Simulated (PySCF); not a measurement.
# Geometry relaxation of AlBrCl

System: AlBrCl, multiplicity 2.
Method: HCTH407/cc-pCVDZ, UKS, dispersion D3(BJ) (PySCF 2.14.0).

The geometry comes from this level: PBE0-D4/def2-TZVP. Figures and captions count atoms from 1; the log counts them from 0 in places.

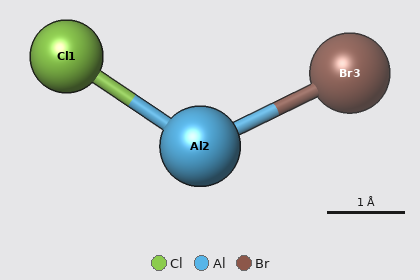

Fig. 1: The starting structure (ball-and-stick view, seen at a tilt; atoms are numbered from 1 in the order of the input). Sticks mark near contacts. Bond lengths as drawn: Al–Br 2.27 Å and Al–Cl 2.10 Å.

**Summary**

| quantity | value |
| --- | --- |
| outcome | converged |
| total energy | −3278.413603 hartree |
| basis functions | 107 |
| ⟨S²⟩ | 0.754 |
| dipole moment | 1.32 D |
| hardware | 1 thread of Arm Neoverse V1, 24 GiB of memory available, shared host |
| wall time | 2.5 min |
| peak memory | 0.89 GiB |

**Remarks**

Settings noted for this run: tied set to false; solver set to newton (from DIIS+newton); damp set to 0.4; cart set to true.

**The input (input.py)**
```python
# [Cl][Al][Br]
from pyscf import gto, dft
from pyscf.geomopt.geometric_solver import kernel as optimise

system = gto.Mole()
system.atom = '''
Cl   0.439900   1.761100   0.423900
Al  -0.648100   0.131300  -0.337700
Br   0.197100  -1.957200  -0.099400
'''
system.basis = 'cc-pcvdz'
system.max_memory = 1860
system.cart = True
system.spin = 1
system.verbose = 3
system.build()

mf = dft.UKS(system, xc='hcth407')
mf = mf.density_fit(auxbasis='def2-universal-jfit')
mf.max_cycle = 100
mf.diis_start_cycle = 3
mf.damp = 0.4
mf.disp = 'd3bj'
mf = mf.newton()
converged, mol_eq = optimise(mf, maxsteps=100, convergence_set='GAU_LOOSE', coordsys='dlc')
print('converged:', converged)
print(mol_eq.tostring())

mf.reset(mol_eq)
system = mol_eq
mf.kernel()
etot = mf.e_tot
print('E(%s) = %.9f' % ('HCTH407', etot))
dip = mf.dip_moment()
pop, q = mf.mulliken_pop()
```

Command:
```bash
OMP_NUM_THREADS=1 python input.py
```

**Output**
```
#|     Arguments passed to driver run_optimizer():      |#
convergence_set           GAU_LOOSE
coordsys                  dlc
customengine              <pyscf.geomopt.geometric_solver.PySCFEngine object>
maxiter                   100
----------------------------------------------------------
Custom engine selected.
Bonds will be generated from interatomic distances less than 1.20 times sum of covalent radii
3 internal coordinates being used (instead of 9 Cartesians)
Internal coordinate system (atoms numbered from 1):
Distance 1-2
Distance 2-3
Angle 1-2-3
<class 'geometric.internal.Distance'> : 2
<class 'geometric.internal.Angle'> : 1
> ===== Optimization Info: ====
> Job type: Energy minimization
> Maximum number of optimization cycles: 100
> Initial / maximum trust radius (Angstrom): 0.100 / 0.300
> Convergence Criteria:
> Will converge when all 5 criteria are reached:
>  |Delta-E| < 1.00e-06
>  RMS-Grad  < 1.70e-03
>  Max-Grad  < 2.50e-03
>  RMS-Disp  < 6.70e-03
>  Max-Disp  < 1.00e-02
> === End Optimization Info ===

Geometry optimization cycle 1
Cartesian coordinates (Angstrom)
 Atom        New coordinates             dX        dY        dZ
  Cl   0.439900   1.761100   0.423900    0.000000  0.000000  0.000000
  Al  -0.648100   0.131300  -0.337700    0.000000  0.000000  0.000000
  Br   0.197100  -1.957200  -0.099400    0.000000  0.000000  0.000000

WARN: Mole.unit (angstrom) is changed to Bohr

WARN: HOMO -0.17608911291444 >= LUMO -0.17608911291444

converged SCF energy = -3278.41331711632  <S^2> = 0.75421828  2S+1 = 2.0042138
--------------- SecondOrderDFUKS_Scanner gradients ---------------
         x                y                z
0 Cl    -0.0026119854    -0.0033197071    -0.0017238107
1 Al    -0.0000337166     0.0106661987     0.0011093983
2 Br     0.0026011017    -0.0072733785     0.0006659932
----------------------------------------------
cycle 1: E = -3278.41331712  dE = -3278.41  norm(grad) = 0.0139973
Step    0 : Gradient = 8.081e-03/1.072e-02 (rms/max) Energy = -3278.4133171163
Hessian Eigenvalues: 1.59912e-01 2.50000e-01 2.50847e-01

Geometry optimization cycle 2
Cartesian coordinates (Angstrom)
 Atom        New coordinates             dX        dY        dZ
  Cl   0.443290   1.756560   0.425260    0.003390 -0.004540  0.001360
  Al  -0.649844   0.119391  -0.339900   -0.001744 -0.011909 -0.002200
  Br   0.195453  -1.940751  -0.098560   -0.001647  0.016449  0.000840
converged SCF energy = -3278.41358855954  <S^2> = 0.75421284  2S+1 = 2.0042084
--------------- SecondOrderDFUKS_Scanner gradients ---------------
         x                y                z
0 Cl    -0.0010633023    -0.0012452579    -0.0006656623
1 Al     0.0009318108     0.0019932240     0.0007201470
2 Br     0.0000494338    -0.0006605069    -0.0000195038
----------------------------------------------
cycle 2: E = -3278.41358856  dE = -0.000271443  norm(grad) = 0.00298719
Step    1 : Displace = 1.235e-02/1.655e-02 (rms/max) Trust = 1.000e-01 (=) Grad = 1.725e-03/2.315e-03 (rms/max) E (change) = -3278.4135885595 (-2.714e-04) Quality = 1.155
Hessian Eigenvalues: 1.46392e-01 2.33160e-01 2.50372e-01

Geometry optimization cycle 3
Cartesian coordinates (Angstrom)
 Atom        New coordinates             dX        dY        dZ
  Cl   0.445168   1.756133   0.426233    0.001878 -0.000427  0.000973
  Al  -0.652329   0.117108  -0.341488   -0.002485 -0.002282 -0.001588
  Br   0.196061  -1.938041  -0.097945    0.000607  0.002710  0.000615
converged SCF energy = -3278.41360146669  <S^2> = 0.75420911  2S+1 = 2.0042047
--------------- SecondOrderDFUKS_Scanner gradients ---------------
         x                y                z
0 Cl    -0.0002875534    -0.0002386749    -0.0001390729
1 Al     0.0004187303     0.0001089952     0.0002446090
2 Br    -0.0002243980     0.0002014491    -0.0000764457
----------------------------------------------
cycle 3: E = -3278.41360147  dE = -1.29071e-05  norm(grad) = 0.0007091
Step    2 : Displace = 2.981e-03/3.729e-03 (rms/max) Trust = 1.414e-01 (+) Grad = 4.094e-04/4.970e-04 (rms/max) E (change) = -3278.4136014667 (-1.291e-05) Quality = 1.149
Hessian Eigenvalues: 1.46729e-01 1.92061e-01 2.55148e-01

Geometry optimization cycle 4
Cartesian coordinates (Angstrom)
 Atom        New coordinates             dX        dY        dZ
  Cl   0.445974   1.755758   0.426631    0.000806 -0.000375  0.000398
  Al  -0.653797   0.117045  -0.342291   -0.001468 -0.000064 -0.000803
  Br   0.196723  -1.937603  -0.097540    0.000662  0.000438  0.000405
converged SCF energy = -3278.41360286292  <S^2> = 0.75420711  2S+1 = 2.0042027
--------------- SecondOrderDFUKS_Scanner gradients ---------------
         x                y                z
0 Cl    -0.0000358241     0.0000486538     0.0000277423
1 Al     0.0000678419    -0.0000625221     0.0000366252
2 Br    -0.0001270110     0.0000781135    -0.0000364807
----------------------------------------------
cycle 4: E = -3278.41360286  dE = -1.39623e-06  norm(grad) = 0.000194519
Step    3 : Displace = 1.231e-03/1.675e-03 (rms/max) Trust = 2.000e-01 (+) Grad = 1.123e-04/1.535e-04 (rms/max) E (change) = -3278.4136028629 (-1.396e-06) Quality = 1.334
Hessian Eigenvalues: 1.29153e-01 1.67416e-01 2.64769e-01

Geometry optimization cycle 5
Cartesian coordinates (Angstrom)
 Atom        New coordinates             dX        dY        dZ
  Cl   0.446275   1.755238   0.426739    0.000300 -0.000520  0.000108
  Al  -0.654468   0.117208  -0.342637   -0.000671  0.000163 -0.000346
  Br   0.197093  -1.937245  -0.097302    0.000370  0.000357  0.000238
converged SCF energy = -3278.41360309779  <S^2> = 0.75420575  2S+1 = 2.0042013
--------------- SecondOrderDFUKS_Scanner gradients ---------------
         x                y                z
0 Cl     0.0000060585     0.0000637768     0.0000521200
1 Al    -0.0000263271    -0.0000124981    -0.0000090855
2 Br    -0.0000743664     0.0000109636    -0.0000149392
----------------------------------------------
cycle 5: E = -3278.4136031  dE = -2.34873e-07  norm(grad) = 0.000116732
```

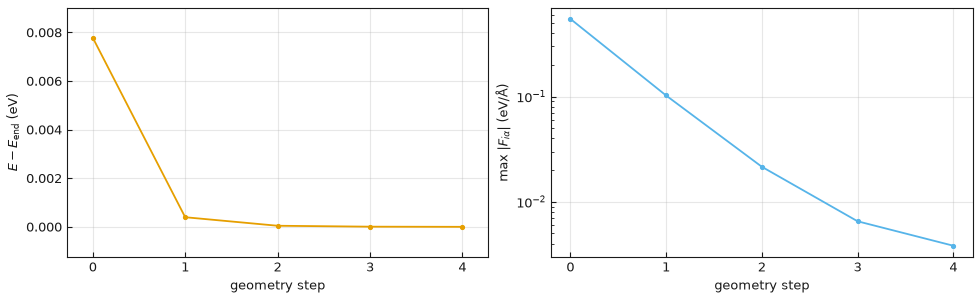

Fig. 2: Progress of the relaxation, step by step (steps are counted from 0).

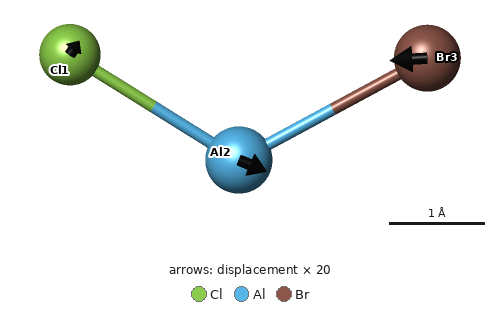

Fig. 3: The starting structure with the displacements as black arrows, magnified 20 times (ball-and-stick view, seen at a tilt). The two geometries are laid on each other by the best rigid fit. Br3 moves most after the best rigid fit: 0.020 Å. Largest moves by element: Br 0.020 Å, Al 0.016 Å, Cl 0.009 Å. Distances before and after: Al2–Br3 2.266 → 2.237 Å, Cl1–Al2 2.102 → 2.118 Å. After 4 geometry steps the energy has fallen by 0.008 eV. The largest force component goes from 0.55 to 0.0038 eV/Å. (Atoms are counted from 1 in the order of the input.)

```
Step    4 : Displace = 6.560e-04/7.723e-04 (rms/max) Trust = 2.828e-01 (+) Grad = 6.740e-05/8.259e-05 (rms/max) E (change) = -3278.4136030978 (-2.349e-07) Quality = 1.923
Hessian Eigenvalues: 1.29153e-01 1.67416e-01 2.64769e-01
Converged! =D

converged: True
Cl          0.44627494        1.75523753        0.42673911
Al         -0.65446809        0.11720775       -0.34263723
Br          0.19709316       -1.93724528       -0.09730187

WARN: HOMO -0.175948274559133 >= LUMO -0.175948274559119

converged SCF energy = -3278.41360309779  <S^2> = 0.75420551  2S+1 = 2.0042011
E(HCTH407) = -3278.413603098
Dipole moment(X, Y, Z, Debye): -1.13674, -0.20481, -0.63794
 ** Mulliken pop       alpha | beta **
pop of  0 Cl 1s        0.99733 | 0.99733
pop of  0 Cl 2s        1.01157 | 1.01168
pop of  0 Cl 3s        0.47614 | 0.47127
pop of  0 Cl 4s        0.44286 | 0.44854
pop of  0 Cl 5s        0.00498 | 0.00486
pop of  0 Cl 2px       1.00701 | 1.00678
pop of  0 Cl 2py       1.00697 | 1.00682
pop of  0 Cl 2pz       1.00698 | 1.00683
pop of  0 Cl 3px       0.54119 | 0.50095
pop of  0 Cl 3py       0.51762 | 0.50378
pop of  0 Cl 3pz       0.53151 | 0.51859
pop of  0 Cl 4px       0.36484 | 0.35708
pop of  0 Cl 4py       0.33727 | 0.33713
pop of  0 Cl 4pz       0.37635 | 0.37675
pop of  0 Cl 5px      -0.00550 | -0.00536
pop of  0 Cl 5py      -0.00550 | -0.00536
pop of  0 Cl 5pz      -0.00550 | -0.00537
pop of  0 Cl 3dxx      0.00802 | 0.00702
pop of  0 Cl 3dxy      0.00251 | 0.00230
pop of  0 Cl 3dxz      0.00097 | 0.00076
pop of  0 Cl 3dyy      0.01234 | 0.01230
pop of  0 Cl 3dyz      0.00160 | 0.00151
pop of  0 Cl 3dzz      0.00574 | 0.00611
pop of  0 Cl 4dxx      0.00042 | 0.00041
pop of  0 Cl 4dxy      0.00001 | 0.00001
pop of  0 Cl 4dxz      0.00000 | 0.00000
pop of  0 Cl 4dyy      0.00043 | 0.00042
pop of  0 Cl 4dyz      0.00000 | 0.00000
pop of  0 Cl 4dzz      0.00042 | 0.00040
pop of  1 Al 1s        0.99729 | 0.99730
pop of  1 Al 2s        1.00813 | 1.00987
pop of  1 Al 3s        0.53767 | 0.27805
pop of  1 Al 4s        0.30130 | 0.09250
pop of  1 Al 5s        0.00450 | 0.00219
pop of  1 Al 2px       1.01348 | 1.01166
pop of  1 Al 2py       1.01507 | 1.01362
pop of  1 Al 2pz       1.01246 | 1.01079
pop of  1 Al 3px       0.22676 | 0.06348
pop of  1 Al 3py       0.19251 | 0.17537
pop of  1 Al 3pz       0.11460 | 0.05592
pop of  1 Al 4px       0.09254 | 0.04927
pop of  1 Al 4py       0.02951 | 0.03318
pop of  1 Al 4pz       0.06117 | 0.05407
pop of  1 Al 5px      -0.01125 | -0.00987
pop of  1 Al 5py      -0.01182 | -0.01053
pop of  1 Al 5pz      -0.01074 | -0.00933
pop of  1 Al 3dxx      0.03127 | -0.00311
pop of  1 Al 3dxy      0.04362 | 0.04350
pop of  1 Al 3dxz      0.00842 | 0.01064
pop of  1 Al 3dyy      0.03710 | 0.03928
pop of  1 Al 3dyz      0.03688 | 0.03315
pop of  1 Al 3dzz      0.01705 | -0.01336
pop of  1 Al 4dxx     -0.00052 | -0.00075
pop of  1 Al 4dxy      0.00003 | 0.00003
pop of  1 Al 4dxz      0.00001 | 0.00001
pop of  1 Al 4dyy     -0.00049 | -0.00093
pop of  1 Al 4dyz      0.00002 | 0.00002
pop of  1 Al 4dzz     -0.00035 | -0.00056
pop of  2 Br 1s        1.00281 | 1.00281
pop of  2 Br 2s        0.99845 | 0.99841
pop of  2 Br 3s        0.97302 | 0.97257
pop of  2 Br 4s        0.54135 | 0.53675
pop of  2 Br 5s        0.36236 | 0.36791
pop of  2 Br 6s       -0.00640 | -0.00618
pop of  2 Br 2px       1.00097 | 1.00098
pop of  2 Br 2py       1.00098 | 1.00098
pop of  2 Br 2pz       1.00097 | 1.00097
pop of  2 Br 3px       1.01513 | 1.01495
pop of  2 Br 3py       1.01512 | 1.01493
pop of  2 Br 3pz       1.01509 | 1.01498
pop of  2 Br 4px       0.48364 | 0.44897
pop of  2 Br 4py       0.44901 | 0.41286
pop of  2 Br 4pz       0.47321 | 0.46790
pop of  2 Br 5px       0.43557 | 0.42024
pop of  2 Br 5py       0.35480 | 0.34270
pop of  2 Br 5pz       0.44586 | 0.44650
pop of  2 Br 6px      -0.00417 | -0.00409
pop of  2 Br 6py      -0.00424 | -0.00413
pop of  2 Br 6pz      -0.00417 | -0.00406
pop of  2 Br 3dxx      0.68579 | 0.68589
pop of  2 Br 3dxy      1.00429 | 1.00440
pop of  2 Br 3dxz      1.00464 | 1.00471
pop of  2 Br 3dyy      0.68500 | 0.68515
pop of  2 Br 3dyz      1.00434 | 1.00442
pop of  2 Br 3dzz      0.68593 | 0.68595
pop of  2 Br 4dxx      0.01552 | 0.01448
pop of  2 Br 4dxy      0.00929 | 0.00847
pop of  2 Br 4dxz      0.00601 | 0.00584
pop of  2 Br 4dyy      0.02823 | 0.02719
pop of  2 Br 4dyz      0.00763 | 0.00726
pop of  2 Br 4dzz      0.01306 | 0.01377
pop of  2 Br 5dxx     -0.00802 | -0.00791
pop of  2 Br 5dxy     -0.01004 | -0.01005
pop of  2 Br 5dxz     -0.01028 | -0.01029
pop of  2 Br 5dyy     -0.00751 | -0.00739
pop of  2 Br 5dyz     -0.01009 | -0.01010
pop of  2 Br 5dzz     -0.00807 | -0.00798
pop of  2 Br 4fxxx    -0.00602 | -0.00600
pop of  2 Br 4fxxy    -0.00203 | -0.00202
pop of  2 Br 4fxxz    -0.00200 | -0.00200
pop of  2 Br 4fxyy    -0.00193 | -0.00193
pop of  2 Br 4fxyz     0.00000 | 0.00000
pop of  2 Br 4fxzz    -0.00202 | -0.00201
pop of  2 Br 4fyyy    -0.00587 | -0.00584
pop of  2 Br 4fyyz    -0.00193 | -0.00192
pop of  2 Br 4fyzz    -0.00204 | -0.00203
pop of  2 Br 4fzzz    -0.00604 | -0.00603
In total            33.00000 | 32.00000
 ** Mulliken atomic charges   ( Nelec_alpha | Nelec_beta ) **
charge of  0Cl =     -0.20215  (     8.63859      8.56356 )
charge of  1Al =      0.32834  (     6.74622      5.92544 )
charge of  2Br =     -0.12618  (    17.61518     17.51100 )
```

**Trajectory as extended XYZ (Å, eV, eV/Å), 5 frames, from step=0 to step=4**
```
3
Properties=species:S:1:pos:R:3:forces:R:3 step=0 energy=-89210.17105
Cl    0.4399    1.7611    0.4239    0.1343   0.1707   0.0886
Al   -0.6481    0.1313   -0.3377    0.0017  -0.5485  -0.0570
Br    0.1971   -1.9572   -0.0994   -0.1338   0.3740  -0.0342
3
Properties=species:S:1:pos:R:3:forces:R:3 step=1 energy=-89210.17843
Cl    0.4433    1.7566    0.4253    0.0547   0.0640   0.0342
Al   -0.6498    0.1194   -0.3399   -0.0479  -0.1025  -0.0370
Br    0.1955   -1.9408   -0.0986   -0.0025   0.0340   0.0010
3
Properties=species:S:1:pos:R:3:forces:R:3 step=2 energy=-89210.17878
Cl    0.4452    1.7561    0.4262    0.0148   0.0123   0.0072
Al   -0.6523    0.1171   -0.3415   -0.0215  -0.0056  -0.0126
Br    0.1961   -1.9380   -0.0979    0.0115  -0.0104   0.0039
3
Properties=species:S:1:pos:R:3:forces:R:3 step=3 energy=-89210.17882
Cl    0.4460    1.7558    0.4266    0.0018  -0.0025  -0.0014
Al   -0.6538    0.1170   -0.3423   -0.0035   0.0032  -0.0019
Br    0.1967   -1.9376   -0.0975    0.0065  -0.0040   0.0019
3
Properties=species:S:1:pos:R:3:forces:R:3 step=4 energy=-89210.17883
Cl    0.4463    1.7552    0.4267   -0.0003  -0.0033  -0.0027
Al   -0.6545    0.1172   -0.3426    0.0014   0.0006   0.0005
Br    0.1971   -1.9372   -0.0973    0.0038  -0.0006   0.0008
```
